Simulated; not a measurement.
**Mg: geometry relaxation**

- system: Mg (2 atoms in the cell)
- method: DFT, LDA, PAW with the program's default frozen-core files, scalar-relativistic, no spin polarisation

The structure was built on a prototype by a generator; it need not be a known phase. It belongs to a series of runs on one base structure; here: bulk cell relaxed.

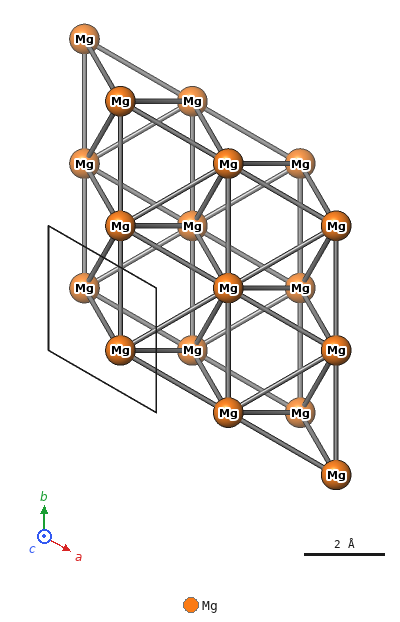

The structure as given in the input (ball-and-stick view of the cell of the calculation, repeated 3 × 3 × 1, along the c axis). Near neighbours in the crystal (not all of them lie inside the picture): Mg has 12 Mg at 3.12 to 3.13 Å.

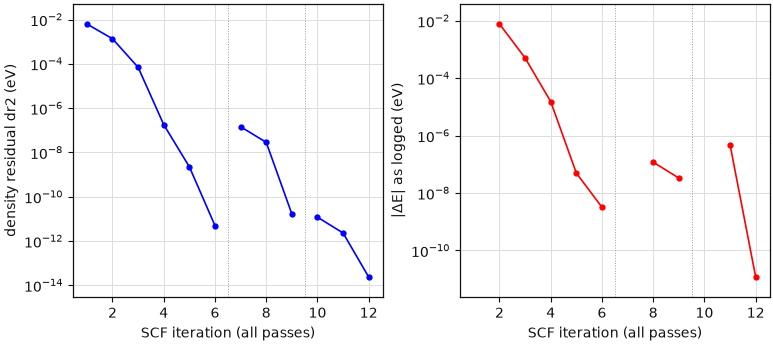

Convergence of the self-consistent field: density residual dr2 and size of the energy change against the SCF iteration. The dotted lines part the SCF passes of the relaxation: geometry steps, rejected trials and re-solves on a re-selected basis. The passes take 6, 3 and 3 iterations.

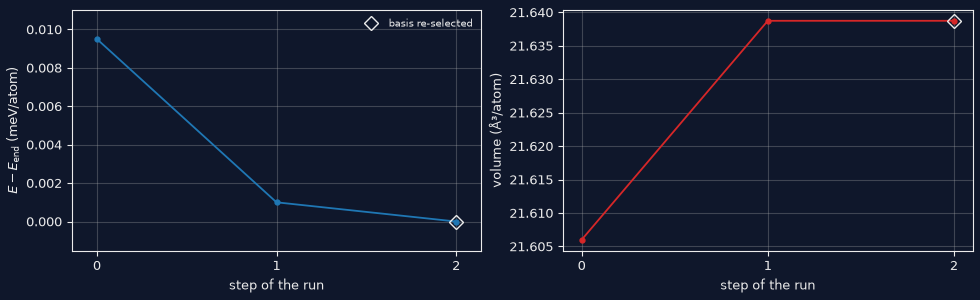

Progress of the relaxation, step by step (the first geometry is step 0 here and step 1 in the log). After 1 geometry step the energy has fallen by next to nothing (0.0 meV per atom). All forces vanish by symmetry, so only the cell relaxes. Pressure: 0.07 GPa at the start and 0.01 GPa at the end. No atom moves by more than 0.005 Å relative to the cell. A last SCF at the same geometry on a re-selected plane-wave basis shifts the energy by next to nothing (0.0 meV per atom).

These pictures come from the run below.

The input:
```yaml
crystal:
  lattice:
    - [3.134629673, 0.0, 0.0]
    - [-1.5673148365, 2.7146689283, 0.0]
    - [0.0, 0.0, 5.0781000703]
  atoms:
    - { symbol: Mg, position: [0.3333333333, 0.6666666667, 0.25] }
    - { symbol: Mg, position: [0.6666666667, 0.3333333333, 0.75] }
kpoints:
  mp_grid: { grid: [16, 16, 9] }
scf:
  occupations: { method: fermi_dirac, width: 0.1 }
hamiltonian:
  xc: lda
  pseudopotentials: { kind: paw }
output:
  forces: true
  stress: true
relax:
  f_tol: 0.005
  max_steps: 40
  cell: {}
```

Command:
```bash
dft run input.yaml --threads 2 --pin off --max-ram 4096MiB --backend cpu --events-out ev --progress --plain --runs-dir out
```

The program's output:
```
Engine: dft, x86_64-unknown-linux-gnu
Pseudopotentials: kind: paw
Pseudopotential: Mg, paw, valence charge 10, recommended cutoff 420 eV (normal), Mg.paw
Functional definition: SPW92
  exchange = slater_x
  correlation = pw_c
Crystal: 2 atoms, lattice volume = 43.212 Å³
Basis set: ecut = 420 eV, 845 PW (Γ)
Bands: 14, of which v1, the nominal top of the filled ones, is band 10 counted from 1 (9 counted from 0)
Symmetry: 24 space group operations
Space group: P63/mmc (ITA 194), of the structure as read, at distance tolerance 3.5e-5 Å
k-points: 150 of 2304
Non-local potential: Mg, projectors of the file, l = 0: 3, l = 1: 2, l = 2: 1
PAW form: soft (Blöchl's): semilocal exchange-correlation on the pseudo side does not see the compensation charge
PAW frozen core: Mg, regenerated for the run's functional, and the local potential with it (the file was generated under x = pbe(κ = 0.804, μ = 0.2195149727645171), c = pbe(β = 0.06672455060314922))
PAW one-centre angular grid: Mg, 110 points (default); XC on 64 Gauss nodes
Initial density: superposition of atomic densities (neutral atoms: chi_scale 0, normalization atom), corrected by the library's trained network
Initial wavefunctions: pseudopotential atomic-orbital guess
Functional: x = slater, c = lda
SCF iter   1: F=—  HF=-3803.223741 eV  |F-HF|=—  |Δ(HF+E_count)|=         —  Δρ=6.49e-3  dr2=6.31e-3  ethr=1.77e-3  ⟨swp⟩=5.0  Hψ=10707  notcnv=0
preconditioner: auto → none  [metal: Δε(μ)=0.022 eV  Ē_g=7.144 eV  σ=0.100 eV  W_gap=0.06  n_scr=8 (ndim 8)  ℏωp=11.3 eV  f_vac=0.000  D(μ)=0.91/eV (n_scr^D=2)  sad-step TF]
SCF iter   2: F=—  HF=-3803.215994 eV  |F-HF|=—  |Δ(HF+E_count)|=   7.75e-3  Δρ=2.54e-3  dr2=1.35e-3  ethr=3.16e-5  ⟨swp⟩=2.0  Hψ=4608  notcnv=0
SCF iter   3: F=—  HF=-3803.215486 eV  |F-HF|=—  |Δ(HF+E_count)|=   5.08e-4  Δρ=4.36e-4  dr2=6.96e-5  ethr=6.74e-6  ⟨swp⟩=2.0  Hψ=3300  notcnv=0
SCF iter   4: F=—  HF=-3803.215501 eV  |F-HF|=—  |Δ(HF+E_count)|=   1.53e-5  Δρ=3.07e-5  dr2=1.79e-7  ethr=3.48e-7  ⟨swp⟩=1.0  Hψ=2101  notcnv=0
iter 5 did not close the SCF: its close was put off for the readings that it lacked (scf_convergence_deferred on its scf_iter line)
SCF iter   5: F=-3803.215501 eV  HF=-3803.215501 eV  |F-HF|=5.22e-9  |Δ(HF+E_count)|=   4.96e-8  Δρ=3.19e-6  dr2=2.24e-9  ethr=8.94e-10  ⟨swp⟩=2.0  Hψ=3626  notcnv=0
SCF iter   6: F=-3803.215501 eV  HF=-3803.215501 eV  |F-HF|=7.73e-12  |Δ(HF+E_count)|=   3.19e-9  Δρ=1.38e-7  dr2=4.94e-12  ethr=1.12e-11  ⟨swp⟩=1.4  Hψ=6439  notcnv=0
SCF 1 converged in 6 iterations: F = -3803.215501 eV  dr2 = 4.94e-12
  greatest PAW one-centre occupation: 1.000 electrons in one spin orbital (limit 2), on the Mg atom at site 1 (counted from 0), in its partial waves of l = 1
relax step   1: F+E_penalty+E_count = -3803.21550125 eV  Δ(F+E_penalty+E_count) = +0.000e0 eV  max|allowed force component| = 3.701e-17 eV/Å  Δτ_max = 0.0000 Å  P = +0.068 GPa  Ω = 43.212 Å³  (6 SCF iters, dr2 threshold 1.00e-7 eV, accepted)
Crystal: 2 atoms, lattice volume = 43.277 Å³
Initial density: handed on by an earlier stage of this run
Initial wavefunctions: those handed on with the density
iter 1 solved again at ethr=5.33e-10 eV; its pass at ethr=3.10e-3 eV (dr2=1.07e-7 eV) is discarded
SCF iter   1: F=—  HF=-3803.215519 eV  |F-HF|=—  |Δ(HF+E_count)|=         —  Δρ=1.83e-5  dr2=1.44e-7  ethr=5.33e-10  ⟨swp⟩=3.0  Hψ=15810  notcnv=0
preconditioner: auto → none  [metal: Δε(μ)=0.025 eV  Ē_g=7.137 eV  σ=0.100 eV  W_gap=0.06  n_scr=8 (ndim 8)  ℏωp=11.3 eV  f_vac=0.000  D(μ)=0.91/eV (n_scr^D=2)]
SCF iter   2: F=—  HF=-3803.215518 eV  |F-HF|=—  |Δ(HF+E_count)|=   1.19e-7  Δρ=8.16e-6  dr2=2.85e-8  ethr=5.33e-10  ⟨swp⟩=1.7  Hψ=2243  notcnv=0
SCF iter   3: F=-3803.215518 eV  HF=-3803.215518 eV  |F-HF|=1.82e-12  |Δ(HF+E_count)|=   3.32e-8  Δρ=3.32e-7  dr2=1.67e-11  ethr=8.60e-11  ⟨swp⟩=4.0  Hψ=6044  notcnv=0
SCF 2 converged in 3 iterations: F = -3803.215518 eV  dr2 = 1.67e-11
relax step   2: F+E_penalty+E_count = -3803.21551838 eV  Δ(F+E_penalty+E_count) = -1.713e-5 eV  max|allowed force component| = 4.857e-17 eV/Å  Δτ_max = 0.0000 Å  P = +0.008 GPa  Ω = 43.277 Å³  energy of the carried Pulay correction = -1.404e-6 eV  (3 SCF iters, dr2 threshold 1.72e-8 eV, accepted)
Initial wavefunctions: pseudopotential atomic-orbital guess (no wavefunctions were taken with the density)
iter 1 solved again at ethr=1.42e-8 eV; its pass at ethr=3.10e-3 eV (dr2=2.84e-6 eV) is discarded
SCF iter   1: F=—  HF=-3803.215520 eV  |F-HF|=—  |Δ(HF+E_count)|=         —  Δρ=3.36e-7  dr2=1.19e-11  ethr=1.42e-8  ⟨swp⟩=4.1  Hψ=17280  notcnv=0
eigensolver tolerance schedule: the retry pair's looser diagonalisation over-reported the residual by 237713.84 of it (diagonalisation noise at an unbounded share of the residual, at the tolerance the schedule requests for it); recorded, not acted on — ethr = c·dr2/N_el stays at c = 1.0e-1
SCF iter   2: F=—  HF=-3803.215520 eV  |F-HF|=—  |Δ(HF+E_count)|=   4.74e-7  Δρ=1.60e-7  dr2=2.30e-12  ethr=1.00e-12  ⟨swp⟩=4.2  Hψ=10550  notcnv=0
SCF iter   3: F=-3803.215520 eV  HF=-3803.215520 eV  |F-HF|=9.09e-13  |Δ(HF+E_count)|=  1.18e-11  Δρ=1.65e-8  dr2=2.35e-14  ethr=1.00e-12  ⟨swp⟩=4.0  Hψ=7872  notcnv=0
SCF 3 converged in 3 iterations: F = -3803.215520 eV  dr2 = 2.35e-14
relax step   3: F+E_penalty+E_count = -3803.21551999 eV  Δ(F+E_penalty+E_count) = -1.608e-6 eV  max|allowed force component| = 3.469e-17 eV/Å  Δτ_max = 0.0000 Å  P = +0.008 GPa  Ω = 43.277 Å³  stress off target by 1.67e-2 GPa  SCF on the basis re-selected at this cell (its energy is not comparable with the rows above)  (3 SCF iters)
basis re-selected at this cell: Δ(F+E_penalty+E_count) = -1.608e-6 eV, ΔP = +0.000 GPa vs the last step (what re-selecting the basis moved, of the pressure what is left beyond the Pulay correction that the steps carried, after the strain that the cell walked since its last selection, with what the two solves' SCF thresholds leave and, on support functions, any second-order correction that the steps lacked; it is no measure of the basis error at this ecutwfc). This SCF's stress stands 1.67e-2 GPa from its target on what of the cell is left free (relax.cell.stress_tol is 5.00e-2 GPa) and its largest allowed force component is 3.47e-17 eV/Å (relax.f_tol is 5.00e-3 eV/Å): within both
SCF converged after 3 iterations
Free energy (F): -3803.215520 eV
Harris-Foulkes:  -3803.215520 eV  (|F-HF|=9.09e-13)
Internal energy: -3803.186103 eV  (E = F + TS)
E sigma→0 (E₀):  -3803.200812 eV
Entropy (-TS):   -0.029417 eV (-14.708 meV/atom)
Fermi energy:    5.964259 eV
--- Per-component energies (eV) ---
  E_band       = -705.438319
  E_kinetic    = 151.162087
  E_local      = -3193.621637  (includes V_loc(G=0)·N_el)
  E_nonlocal   = 193.246755
  E_hartree    = 1137.526337
  E_xc         = -56.828555
  E_vxc        = -73.880017  (∫ρ·V_xc dr)
  E_paw        = -542.552505  (= ΣΔE_a)
  E_vpaw       = -57.398185  (= ΣTr[D̂ρ^β])
  E_aug_tail   = 0.000001  (compensation charges beyond the density's cutoff)
  E_ewald      = -1492.419546
  E_core_change = 0.300959  (= ΣΔE_core)
  E_smearing   = -0.029417  (= −TS)
  E_closure    = 0.000000  (closes the sum)
  Σ components = -3803.215520   (vs F -3803.215520, Δ=0.00e0)
--- Forces (eV/Å), atoms counted from 1 ---
  atom   1  Mg     0.00000000     0.00000000     0.00000000
  atom   2  Mg     0.00000000    -0.00000000     0.00000000
  max |Σ_I F_I| component: 1.85e-17 eV/Å
--- Stress (GPa, compression-positive) ---
        0.016729       0.000000       0.000000
        0.000000       0.016729       0.000000
        0.000000       0.000000      -0.010191
  P = ⅓ Tr σ = 0.0078 GPa (0.078 kbar)
--- Relaxed structure (2 steps of the walk, 2 accepted, 1 SCFs on fresh bases) ---
  F+E_penalty+E_count = -3803.21551999 eV   max|allowed force component| = 3.469e-17 eV/Å   (the final SCF, on the basis selected at the relaxed cell)
  cell:  # Å, volume = 43.2775 Å³
    - [3.1367078614575425, 0.0, 0.0]
    - [-1.5683539307287713, 2.7164686922725916, 0.0]
    - [0.0, 0.0, 5.079056752761421]
  atoms:
    - { symbol: Mg, position: [0.3333333333333333, 0.6666666666666666, 0.25] }
    - { symbol: Mg, position: [0.6666666666666666, 0.3333333333333333, 0.7499999999999999] }
```

Trajectory as extended XYZ (Å, eV, eV/Å), 3 frames, from step=1 to step=3:
```
2
Lattice="3.1346 0.0000 0.0000 -1.5673 2.7147 0.0000 0.0000 0.0000 5.0781" Properties=species:S:1:pos:R:3:forces:R:3 step=1 energy=-3803.21550 pressure_GPa=0.07
Mg    0.0000    1.8098    1.2695    0.0000   0.0000   0.0000
Mg    1.5673    0.9049    3.8086    0.0000   0.0000   0.0000
2
Lattice="3.1367 0.0000 0.0000 -1.5684 2.7165 0.0000 0.0000 0.0000 5.0791" Properties=species:S:1:pos:R:3:forces:R:3 step=2 energy=-3803.21552 pressure_GPa=0.01
Mg    0.0000    1.8110    1.2698    0.0000   0.0000   0.0000
Mg    1.5684    0.9055    3.8093    0.0000   0.0000   0.0000
2
Lattice="3.1367 0.0000 0.0000 -1.5684 2.7165 0.0000 0.0000 0.0000 5.0791" Properties=species:S:1:pos:R:3:forces:R:3 step=3 energy=-3803.21552 pressure_GPa=0.01
Mg    0.0000    1.8110    1.2698    0.0000   0.0000   0.0000
Mg    1.5684    0.9055    3.8093    0.0000   0.0000   0.0000
```

Key numbers:

```json
{"quantity": "outcome", "value": "converged"}
{"quantity": "space group (tolerance 0.01 Å)", "value": "P6₃/mmc (194)"}
{"quantity": "electrons treated", "value": "20"}
{"quantity": "free energy", "value": "−3803.2155 eV"}
{"quantity": "Fermi energy", "value": "5.964 eV"}
{"quantity": "pressure", "value": "0.01 GPa"}
{"quantity": "final volume", "value": "43.28 Å³"}
{"quantity": "largest force (length of the vector) at the end", "value": "under 0.001 eV/Å"}
{"quantity": "final cell", "value": "a = 3.137 Å, b = 3.137 Å, c = 5.079 Å, α = 90.00°, β = 90.00°, γ = 120.00°"}
{"quantity": "hardware", "value": "2 threads of Intel Xeon @ 2.50GHz (Skylake/Cascade Lake), 64 GiB of memory available, shared host"}
{"quantity": "wall time", "value": "8.5 s (CPU time 13 s)"}
{"quantity": "peak memory", "value": "0.4 GiB"}
```
